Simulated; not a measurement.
**3 H2 + 3 CH3CH2OH in a periodic box: molecular dynamics**

Aim: see how the packed molecules move, order and perhaps react. The start is relaxed first. Runs: 280 steps of 0.5 fs under a Langevin thermostat at 1000 K; 330 steps of 0.5 fs under a Langevin thermostat and barostat at 1000 K and 10 GPa. The molecules were packed at random to 0.629 g/cm³.

Program: an electronic-structure code. Level of theory: DFT PBE, plane waves, PAW, scalar-relativistic, no spin polarisation. These are calculated values, not measurements.

### Step 1. Starting point

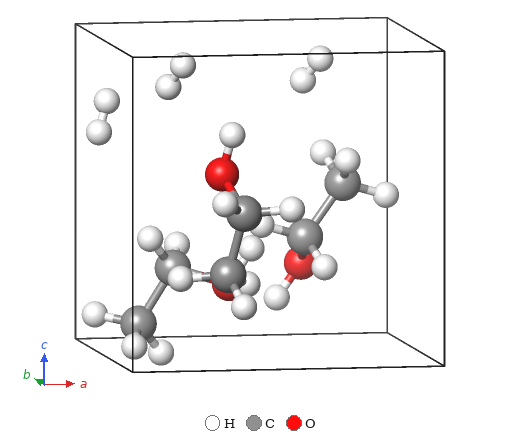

The starting structure, seen slightly off an axis (hydrogen white, carbon grey, oxygen red). Each atom of the cell is drawn once.

The coordinates stand in the first input below.

### Step 2. Preparing the start

input.yaml reads:

```yaml
accuracy: low
crystal:
  lattice:
    - [7.249505, 0.0, 0.0]
    - [0.0, 7.249505, 0.0]
    - [0.0, 0.0, 7.249505]
  atoms:
    - { symbol: H, position: [-0.0033377, 0.6620184, 0.669383] }
    - { symbol: H, position: [0.0239008, 0.6726474, 0.7667736] }
    - { symbol: H, position: [0.1782181, 0.1847435, 0.9290518] }
    - { symbol: H, position: [0.1422899, 0.244301, 0.854877] }
    - { symbol: H, position: [0.7491015, 0.8904197, 0.8637295] }
    - { symbol: H, position: [0.7030699, 0.9434324, 0.7901728] }
    - { symbol: C, position: [0.3389669, 0.2686733, 0.2519949] }
    - { symbol: C, position: [0.3819372, 0.2208666, 0.4503988] }
    - { symbol: O, position: [0.3399764, 0.3797949, 0.5586521] }
    - { symbol: H, position: [0.3672015, 0.3502956, 0.6864822] }
    - { symbol: H, position: [0.2990774, 0.1017896, 0.4945384] }
    - { symbol: H, position: [0.5280234, 0.1827273, 0.4644558] }
    - { symbol: H, position: [0.368416, 0.1517167, 0.1614464] }
    - { symbol: H, position: [0.1935695, 0.3053779, 0.2381401] }
    - { symbol: H, position: [0.422244, 0.3862196, 0.2080932] }
    - { symbol: C, position: [0.148388, 0.7957361, 0.0440134] }
    - { symbol: C, position: [0.2540067, 0.7698015, 0.2219688] }
    - { symbol: O, position: [0.414634, 0.6644327, 0.1791436] }
    - { symbol: H, position: [0.4834083, 0.6470813, 0.2928141] }
    - { symbol: H, position: [0.2915771, 0.9045454, 0.2805004] }
    - { symbol: H, position: [0.1676987, 0.6980504, 0.32393] }
    - { symbol: H, position: [0.022927, 0.8759935, 0.0677499] }
    - { symbol: H, position: [0.2339437, 0.8680409, -0.0566435] }
    - { symbol: H, position: [0.1102123, 0.6617908, -0.0132654] }
    - { symbol: C, position: [0.822819, 0.9006361, 0.4671143] }
    - { symbol: C, position: [0.6990365, 0.8855953, 0.2999387] }
    - { symbol: O, position: [0.7170794, 1.0537208, 0.1992115] }
    - { symbol: H, position: [0.6379296, 1.0452712, 0.0914346] }
    - { symbol: H, position: [0.7401397, 0.7668625, 0.2150479] }
    - { symbol: H, position: [0.5553879, 0.8634412, 0.3431553] }
    - { symbol: H, position: [0.8151185, 0.7752368, 0.550546] }
    - { symbol: H, position: [0.9655594, 0.9214682, 0.4238617] }
    - { symbol: H, position: [0.7810268, 1.0179324, 0.5518171] }
basis:
  ecutwfc: 420.0
kpoints:
  mp_grid: { grid: [1, 1, 1] }
hamiltonian:
  xc: pbe
scf:
  occupations: { method: fermi_dirac, width: 0.02 }
  lower_state_search: "off"
relax:
  f_tol: 0.3
  max_steps: 15
  adjacent_minimum: "off"
output:
  write_density: true
  write_potential: true
  elf: true
  volumetric_format: npy
```

Started as:

```bash
> dft run input.yaml --threads 1 --pin off --max-ram 3072MiB --backend cpu --events-out ev --progress --plain --runs-dir out
```

What it wrote (excerpt; [...] marks lines left out):

```text
Warning: RAYON_NUM_THREADS=1 ignored (pool sized by the plan → 1); use --threads N
[...]
Pseudopotentials: kind: paw
Pseudopotential: H, paw, valence charge 1, recommended cutoff 420 eV (normal), H.paw
Pseudopotential: C, paw, valence charge 4, recommended cutoff 420 eV (normal), C.paw
Pseudopotential: O, paw, valence charge 6, recommended cutoff 420 eV (normal), O.paw
Functional definition: PBE
[...]
Crystal: 33 atoms, lattice volume = 381.000 Å³
Basis set: ecut = 420 eV, 7441 PW (Γ), exchange–correlation on 100×100×100 points (8 copies of the dense FFT grid, shifted against one another)
Bands: 66, of which v1, the nominal top of the filled ones, is band 33 counted from 1 (32 counted from 0)
Symmetry: 1 space group operations
[...]
relax step   5: F+E_penalty+E_count = -3590.97796554 eV  Δ(F+E_penalty+E_count) = -1.503e-1 eV  max|allowed force component| = 4.155e-1 eV/Å  Δτ_max = 0.1942 Å  (6 SCF iters, dr2 threshold 9.40e-5 eV, accepted)
[...]
relax step   7: F+E_penalty+E_count = -3591.18924240 eV  Δ(F+E_penalty+E_count) = -9.047e-2 eV  max|allowed force component| = 7.511e-1 eV/Å  Δτ_max = 0.1925 Å  (6 SCF iters, dr2 threshold 1.00e-4 eV, accepted)
[...]
relax step   8: F+E_penalty+E_count = -3591.27081773 eV  Δ(F+E_penalty+E_count) = -8.158e-2 eV  max|allowed force component| = 3.938e-1 eV/Å  Δτ_max = 0.1908 Å  (6 SCF iters, dr2 threshold 1.00e-4 eV, accepted)
[...]
relax step   9: F+E_penalty+E_count = -3591.33233895 eV  Δ(F+E_penalty+E_count) = -6.152e-2 eV  max|allowed force component| = 2.867e-1 eV/Å  Δτ_max = 0.1905 Å  (9 SCF iters, accepted)
```

### Step 3. The log goes on: start relaxed

The log, continued:

```text
preconditioner: auto → Resta (q_TF=auto, 2.037 Å⁻¹)  ε∞=2.1  [insulator: Δε(μ)=5.191 eV  Ē_g=14.187 eV  σ=0.020 eV  W_gap=1.00  n_scr=56 (ndim 8)  ℏωp=14.7 eV  f_vac=0.283  D(μ)=0.00/eV (n_scr^D=0)  ε∞_Penn≈2.1]
relax step  10: F+E_penalty+E_count = -3591.38509223 eV  Δ(F+E_penalty+E_count) = -5.275e-2 eV  max|allowed force component| = 5.010e-1 eV/Å  Δτ_max = 0.1924 Å  (9 SCF iters, accepted)
preconditioner: auto → Resta (q_TF=auto, 2.037 Å⁻¹)  ε∞=2.1  [insulator: Δε(μ)=5.162 eV  Ē_g=14.175 eV  σ=0.020 eV  W_gap=1.00  n_scr=56 (ndim 8)  ℏωp=14.7 eV  f_vac=0.277  D(μ)=0.00/eV (n_scr^D=0)  ε∞_Penn≈2.1]
relax step  11: F+E_penalty+E_count = -3591.43698787 eV  Δ(F+E_penalty+E_count) = -5.190e-2 eV  max|allowed force component| = 5.913e-1 eV/Å  Δτ_max = 0.1913 Å  (6 SCF iters, dr2 threshold 1.00e-4 eV, accepted)
preconditioner: auto → Resta (q_TF=auto, 2.037 Å⁻¹)  ε∞=2.1  [insulator: Δε(μ)=5.137 eV  Ē_g=14.164 eV  σ=0.020 eV  W_gap=1.00  n_scr=56 (ndim 8)  ℏωp=14.7 eV  f_vac=0.273  D(μ)=0.00/eV (n_scr^D=0)  ε∞_Penn≈2.1]
relax step  12: F+E_penalty+E_count = -3591.49121113 eV  Δ(F+E_penalty+E_count) = -5.422e-2 eV  max|allowed force component| = 4.546e-1 eV/Å  Δτ_max = 0.1952 Å  (6 SCF iters, dr2 threshold 1.00e-4 eV, accepted)
preconditioner: auto → Resta (q_TF=auto, 2.037 Å⁻¹)  ε∞=2.1  [insulator: Δε(μ)=5.125 eV  Ē_g=14.172 eV  σ=0.020 eV  W_gap=1.00  n_scr=56 (ndim 8)  ℏωp=14.7 eV  f_vac=0.271  D(μ)=0.00/eV (n_scr^D=0)  ε∞_Penn≈2.1]
relax step  13: F+E_penalty+E_count = -3591.53267414 eV  Δ(F+E_penalty+E_count) = -4.146e-2 eV  max|allowed force component| = 3.290e-1 eV/Å  Δτ_max = 0.1961 Å  (6 SCF iters, dr2 threshold 1.00e-4 eV, accepted)
preconditioner: auto → Resta (q_TF=auto, 2.037 Å⁻¹)  ε∞=2.1  [insulator: Δε(μ)=5.141 eV  Ē_g=14.154 eV  σ=0.020 eV  W_gap=1.00  n_scr=56 (ndim 8)  ℏωp=14.7 eV  f_vac=0.272  D(μ)=0.00/eV (n_scr^D=0)  ε∞_Penn≈2.1]
relax step  14: F+E_penalty+E_count = -3591.55072529 eV  Δ(F+E_penalty+E_count) = -1.805e-2 eV  max|allowed force component| = 3.500e-1 eV/Å  Δτ_max = 0.1942 Å  (9 SCF iters, accepted)
preconditioner: auto → Resta (q_TF=auto, 2.037 Å⁻¹)  ε∞=2.1  [insulator: Δε(μ)=5.225 eV  Ē_g=14.184 eV  σ=0.020 eV  W_gap=1.00  n_scr=56 (ndim 8)  ℏωp=14.7 eV  f_vac=0.270  D(μ)=0.00/eV (n_scr^D=0)  ε∞_Penn≈2.1]
relax step  15: F+E_penalty+E_count = -3591.56635638 eV  Δ(F+E_penalty+E_count) = -1.563e-2 eV  max|allowed force component| = 2.075e-1 eV/Å  Δτ_max = 0.0783 Å  (8 SCF iters, accepted)
NSCF: frozen V_eff on 1 k-points
the band table was solved once a step of the walk had ended and its energy, with any forces and stress, was formed, with the checks that follow a solve (439 applications of the Hamiltonian). They found nothing against the state; the energy, forces and stress were not computed again (output.eigenvalues in the input reference)
WARN: The input density's exchange-correlation potential varies sharply where the density is thin. Do not read a vacuum level from v_tot or v_xc, or from such a field of the output density. On a cell that repeats whose density bears no net charge and no dipole along the vacuum's axis use v_es (v_loc + v_h of the components); under efield.dipole_correction with no amplitude use v_es + v_field, which holds any external_charges[].barrier, or the levels of the report's work_function block, which leave it out; under a non-zero efield.amplitude the vacuum is tilted and has no level; on a cell that repeats and bears such a dipole with no correction it is tilted too, and efield.dipole_correction with no amplitude gives each side of its ramp a level where efield: is served; in a cell that repeats whose density bears a net charge (total_charge, or a fill off its count) it is curved and has none; of a slab under crystal.periodic whose density bears no net charge use v_es, which has a level on each side, short of where the two are joined; of another it falls or rises all the way out and has none; of a slab beside external_charges read slab_vacuum_level instead, which it has where they leave it neutral. The grid or the basis barely resolves most such structure, and the values can differ between equally converged runs; as a rule a tighter scf.convergence.dr2_threshold does not remove it. Where the density itself ripples (under the LDA too) a higher basis.ecutwfc lessens it. The files hold the spikes' plane waves up to the density's cutoff. Files: v_tot and the like, and their columns of v_z.tsv (output.write_potential); v_xc and the like, and their columns of v_comp_z.tsv (output.write_potential_components); where files of the output density stand in their place, no point of their own thin density is over the threshold below, and this is of outcome.potential() and, of a run that writes arrays (npy), the arrays of these names. Measured: with its Gaussian average of σ = 0.25 Å subtracted twice, the exchange-correlation potential is over 0.1 eV at 1545 of the grid points where the equally averaged density (valence and model cores) is under 1e-3 e/Å³, and 1.98 eV at the most among them, at an averaged density of 2.4e-4 e/Å³. See output.write_potential in the manual, Limitations
Free energy (F): -3591.566356 eV
Harris-Foulkes:  -3591.566356 eV  (|F-HF|=1.69e-8)
Internal energy: -3591.566356 eV  (E = F + TS)
E sigma→0 (E₀):  -3591.566356 eV
Fermi energy:    -0.078594 eV
--- Per-component energies (eV) ---
  E_band       = -596.621946
  E_kinetic    = 1401.042959
  E_local      = -4935.268849  (includes V_loc(G=0)·N_el)
  E_nonlocal   = 346.609669
  E_hartree    = 1835.144100
  E_xc         = -722.724518
  E_vxc        = -913.419917  (∫ρ·V_xc dr)
  E_paw        = -1084.744504  (= ΣΔE_a)
  E_vpaw       = -165.850787  (= ΣTr[D̂ρ^β])
  E_aug_tail   = -0.024212  (compensation charges beyond the density's cutoff)
  E_ewald      = -431.601000
  E_smearing   = -0.000000  (= −TS)
  E_closure    = -0.000000  (closes the sum)
  Σ components = -3591.566356   (vs F -3591.566356, Δ=0.00e0)
--- Forces (eV/Å), atoms counted from 1 ---
  atom   1  H     -0.00811547    -0.00168147     0.00206483
  atom   2  H      0.00858151     0.00099559     0.00134981
  atom   3  H     -0.00782952     0.01148175    -0.01318389
  atom   4  H      0.00403295    -0.01038964     0.01994978
  atom   5  H      0.20108069     0.12634089    -0.20751692
  atom   6  H     -0.20354769    -0.13534531     0.19918839
  atom   7  C      0.10680455     0.00312500    -0.00071047
  atom   8  C     -0.10033981     0.00839155    -0.01488090
  atom   9  O      0.05425398    -0.07601326     0.03891904
  atom  10  H     -0.02331456    -0.02250972    -0.07409678
  atom  11  H      0.04097850     0.05574871    -0.07761834
  atom  12  H     -0.00509098     0.00174451     0.00553375
  atom  13  H     -0.02903090     0.12933631     0.02277987
[...]
  atom  14  H      0.01773013     0.00623966    -0.00167923
  atom  15  H     -0.04793021    -0.08280145     0.11338387
  atom  16  C     -0.02039012     0.00798973    -0.10395843
  atom  17  C     -0.00743719     0.00716226     0.03039836
  atom  18  O     -0.04684085    -0.02416190     0.03262561
  atom  19  H     -0.00803029     0.02800240    -0.02392916
  atom  20  H      0.02876872    -0.06794691    -0.04672779
  atom  21  H      0.02946764     0.05260089    -0.02400084
  atom  22  H      0.13759041    -0.03216323     0.00515483
  atom  23  H     -0.08247644    -0.10181747     0.04117520
  atom  24  H     -0.02870685     0.12994971     0.07990748
  atom  25  C      0.01804713     0.00542004    -0.02360090
  atom  26  C     -0.00723491     0.01351990    -0.00937315
  atom  27  O     -0.02158350    -0.01989116     0.03548935
  atom  28  H      0.00283793    -0.01271079    -0.00238613
  atom  29  H     -0.00830233     0.01477583     0.00722967
  atom  30  H      0.03056006     0.00394458    -0.00665890
  atom  31  H      0.00049292     0.00256385    -0.00697771
  atom  32  H     -0.02685086    -0.00806528     0.00984607
  atom  33  H      0.00203829    -0.01388951    -0.00771537
  max |Σ_I F_I| component: 2.13e-4 eV/Å
--- Band table (eV) ---
  k-point 0: bands = ["-22.5360", "-22.0482", "-21.7217", "-15.3925", "-15.2597", "-15.0925", "-11.8569", "-11.6892", "-11.5089", "-9.8286", "-9.4370", "-9.0984", "-8.2913", "-7.9737", "-7.8448", "-7.3418", "-7.2053", "-6.9654", "-6.7946", "-6.5271", "-6.3626", "-6.1759", "-6.0619", "-5.7642", "-5.5864", "-5.4664", "-5.3574", "-5.0367", "-4.6783", "-4.3468", "-3.4377", "-2.9104", "-2.7123", "2.5551", "3.2196", "3.5832", "3.6461", "4.0420", "4.2533", "4.6023", "4.7471", "4.8955", "5.0571", "5.2817", "5.5444", "5.8290", "5.8940", "5.9665", "6.2608", "6.3902", "6.5390", "6.8119", "6.9851", "7.2606", "7.4324", "7.8157", "8.0509", "8.1350", "8.2314", "8.4142", "8.6327", "8.8550", "8.9744", "9.3843", "9.4773", "9.6930"]
--- Relaxed structure (15 steps of the walk, 15 accepted, 0 SCFs on fresh bases) ---
  F+E_penalty+E_count = -3591.56635638 eV   max|allowed force component| = 2.075e-1 eV/Å
  atoms:
    - { symbol: H, position: [-0.07879814819976437, 0.4746063468600181, 0.5644648396841705] }
    - { symbol: H, position: [-0.1473688452455564, 0.5135834154405671, 0.6317497729855279] }
    - { symbol: H, position: [0.0792718076990046, 0.21493527594628606, 0.9345491144387533] }
    - { symbol: H, position: [0.0856084365071505, 0.2924149649344725, 0.8657780569242362] }
    - { symbol: H, position: [0.5928018557744474, 0.8230100761414292, 0.9382482234576971] }
    - { symbol: H, position: [0.6609948785151426, 0.8675518001341646, 0.8706921288848489] }
    - { symbol: C, position: [0.33921125258267026, 0.23300545498482475, 0.29872478715609074] }
    - { symbol: C, position: [0.4267770563603874, 0.299783255212412, 0.47670262924779744] }
    - { symbol: O, position: [0.38552151759820946, 0.4946147443802825, 0.49821846364850814] }
    - { symbol: H, position: [0.43880747546517457, 0.5367380340443447, 0.6138652568197435] }
    - { symbol: H, position: [0.37122811525784916, 0.2234069156408035, 0.596741223456622] }
    - { symbol: H, position: [0.5771200647237006, 0.2790752600762776, 0.4713062621801857] }
    - { symbol: H, position: [0.373554110770853, 0.0868732946218781, 0.27679160907198314] }
    - { symbol: H, position: [0.18833817904313715, 0.24659892711448503, 0.30237348500033184] }
    - { symbol: H, position: [0.39228187097284906, 0.312695059452888, 0.18043688893603363] }
    - { symbol: C, position: [0.1521664973901754, 0.7586556573949791, -0.0609144908908572] }
    - { symbol: C, position: [0.19721146811285375, 0.7258625825315191, 0.14057786524178328] }
    - { symbol: O, position: [0.3912838071423488, 0.6952034084800908, 0.16084433927280176] }
    - { symbol: H, position: [0.4085374441709156, 0.633865907339741, 0.28062194027893655] }
    - { symbol: H, position: [0.15352521036315706, 0.8470634903399082, 0.2226609791916978] }
    - { symbol: H, position: [0.1194720478006855, 0.6054321005696143, 0.19259280793990552] }
    - { symbol: H, position: [0.004218013670640541, 0.7909447678572596, -0.07635752898694426] }
    - { symbol: H, position: [0.23128120335487934, 0.8764071982060649, -0.11618643523405933] }
    - { symbol: H, position: [0.18282030964926219, 0.6355238968685983, -0.14540745691663262] }
    - { symbol: C, position: [0.8921835306670135, 0.9726045189894118, 0.5355173621473817] }
    - { symbol: C, position: [0.7697154951862668, 0.9160137552597784, 0.37627814066038917] }
    - { symbol: O, position: [0.7888509554224706, 1.0499937083700055, 0.23207725674217336] }
    - { symbol: H, position: [0.7112136997620874, 1.0100572432880046, 0.13035382361397552] }
    - { symbol: H, position: [0.8090634397872262, 0.7778836879690406, 0.3255401107611931] }
    - { symbol: H, position: [0.6242270643847433, 0.9069151937878838, 0.42168589564239256] }
    - { symbol: H, position: [0.8848447963960668, 0.8696248951484082, 0.6462555153971575] }
    - { symbol: H, position: [1.036823050622701, 0.9828985277182246, 0.4911126032961967] }
    - { symbol: H, position: [0.850759738291251, 1.1068176348963326, 0.592632529949979] }
```

Run time: 41 s. Hardware: 1 thread of Arm Neoverse V1, shared host; peak memory 0.4 GiB.

Relaxation path:

```tsv
step	energy from step 1 (eV/cell)	largest force component (eV/Å)
1	0.0000	0.5140
2	-0.3711	0.1924
3	-0.5250	0.2972
4	-0.6675	0.3066
5	-0.8177	0.4155
6	-0.9385	0.6706
7	-1.0290	0.7511
8	-1.1106	0.3938
9	-1.1721	0.2867
10	-1.2249	0.5010
11	-1.2767	0.5913
12	-1.3310	0.4546
13	-1.3724	0.3290
14	-1.3905	0.3500
15	-1.4061	0.2075
```

Step 1 is the start.

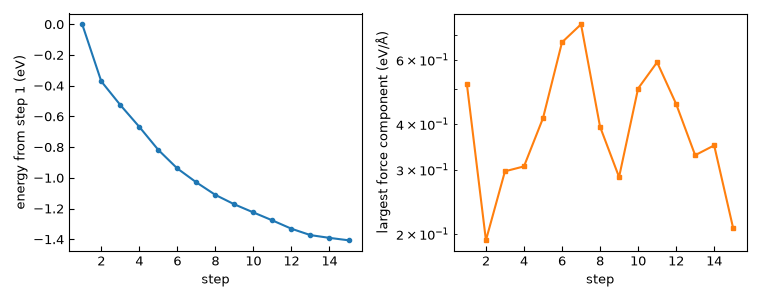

Energy and largest force along the relaxation.

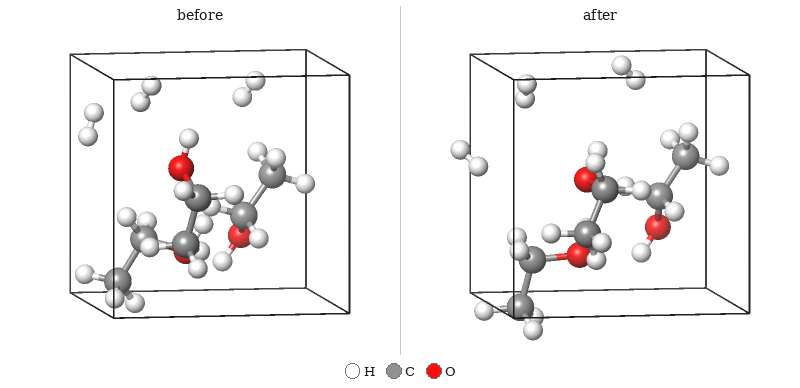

The structure before (left) and after (right), drawn at the same scale. Each atom of the cell is drawn once.

Largest move: H2, 1.96 Å.

### Step 4. Run 1

280 steps of 0.5 fs under a Langevin thermostat at 1000 K, from the relaxed start.

input.yaml reads:

```yaml
accuracy: low
crystal:
  lattice:
    - [7.249505, 0.0, 0.0]
    - [0.0, 7.249505, 0.0]
    - [0.0, 0.0, 7.249505]
  atoms:
    - { symbol: H, position: [-0.07879815, 0.47460635, 0.56446484] }
    - { symbol: H, position: [-0.14736885, 0.51358342, 0.63174977] }
    - { symbol: H, position: [0.07927181, 0.21493528, 0.93454911] }
    - { symbol: H, position: [0.08560844, 0.29241496, 0.86577806] }
    - { symbol: H, position: [0.59280186, 0.82301008, 0.93824822] }
    - { symbol: H, position: [0.66099488, 0.8675518, 0.87069213] }
    - { symbol: C, position: [0.33921125, 0.23300545, 0.29872479] }
    - { symbol: C, position: [0.42677706, 0.29978326, 0.47670263] }
    - { symbol: O, position: [0.38552152, 0.49461474, 0.49821846] }
    - { symbol: H, position: [0.43880748, 0.53673803, 0.61386526] }
    - { symbol: H, position: [0.37122812, 0.22340692, 0.59674122] }
    - { symbol: H, position: [0.57712006, 0.27907526, 0.47130626] }
    - { symbol: H, position: [0.37355411, 0.08687329, 0.27679161] }
    - { symbol: H, position: [0.18833818, 0.24659893, 0.30237349] }
    - { symbol: H, position: [0.39228187, 0.31269506, 0.18043689] }
    - { symbol: C, position: [0.1521665, 0.75865566, -0.06091449] }
    - { symbol: C, position: [0.19721147, 0.72586258, 0.14057787] }
    - { symbol: O, position: [0.39128381, 0.69520341, 0.16084434] }
    - { symbol: H, position: [0.40853744, 0.63386591, 0.28062194] }
    - { symbol: H, position: [0.15352521, 0.84706349, 0.22266098] }
    - { symbol: H, position: [0.11947205, 0.6054321, 0.19259281] }
    - { symbol: H, position: [0.00421801, 0.79094477, -0.07635753] }
    - { symbol: H, position: [0.2312812, 0.8764072, -0.11618644] }
    - { symbol: H, position: [0.18282031, 0.6355239, -0.14540746] }
    - { symbol: C, position: [0.89218353, 0.97260452, 0.53551736] }
    - { symbol: C, position: [0.7697155, 0.91601376, 0.37627814] }
    - { symbol: O, position: [0.78885096, 1.04999371, 0.23207726] }
    - { symbol: H, position: [0.7112137, 1.01005724, 0.13035382] }
    - { symbol: H, position: [0.80906344, 0.77788369, 0.32554011] }
    - { symbol: H, position: [0.62422706, 0.90691519, 0.4216859] }
    - { symbol: H, position: [0.8848448, 0.8696249, 0.64625552] }
    - { symbol: H, position: [1.03682305, 0.98289853, 0.4911126] }
    - { symbol: H, position: [0.85075974, 1.10681763, 0.59263253] }
basis:
  ecutwfc: 420.0
kpoints:
  mp_grid: { grid: [1, 1, 1] }
hamiltonian:
  xc: pbe
scf:
  occupations: { method: fermi_dirac, width: 0.02 }
  lower_state_search: "off"
md:
  timestep: 0.5
  n_steps: 280
  ensemble: nvt_langevin
  temperature: 1000.0
  initial_velocities: maxwell_boltzmann
  seed: 467294
  friction: 0.02
```

Started as:

```bash
> dft run input.yaml --threads 1 --pin off --max-ram 3072MiB --backend cpu --events-out ev --progress --plain --runs-dir out
```

What it wrote (excerpt; [...] marks lines left out):

```text
Warning: md: disabling space-group detection — thermal motion breaks the input geometry's symmetry, so no spatial operation reduces the k-mesh or symmetrises the density; time reversal is kept, so that k and −k are solved as one point where they differ and the mesh holds both, and exact [...]
Warning: RAYON_NUM_THREADS=1 ignored (pool sized by the plan → 1); use --threads N
[...]
Pseudopotentials: kind: paw
Pseudopotential: H, paw, valence charge 1, recommended cutoff 420 eV (normal), H.paw
Pseudopotential: C, paw, valence charge 4, recommended cutoff 420 eV (normal), C.paw
[...]
Bands: 66, of which v1, the nominal top of the filled ones, is band 33 counted from 1 (32 counted from 0)
Symmetry: 1 space group operations
k-points: 1
[...]
SCF iter   1: F=—  HF=-3591.612238 eV  |F-HF|=—  |Δ(HF+E_count)|=         —  Δρ=4.08e-3  dr2=1.30e-1  ethr=1.77e-3  ⟨swp⟩=6.0  Hψ=310  notcnv=0  defer=16
[...]
md step     0: t =     0.00 fs  T =   969.7 K  F+E_penalty+E_count = -3591.56635641 eV  E_kin = 4.136320 eV  (9 SCF iters)
[...]
md step     3: t =     1.50 fs  T =   806.2 K  F+E_penalty+E_count = -3590.95498616 eV  E_kin = 3.439013 eV  (8 SCF iters)
md step     4: t =     2.00 fs  T =   764.4 K  F+E_penalty+E_count = -3590.68060022 eV  E_kin = 3.260674 eV  (8 SCF iters)
```

(Part 1 of 3 ends here.)
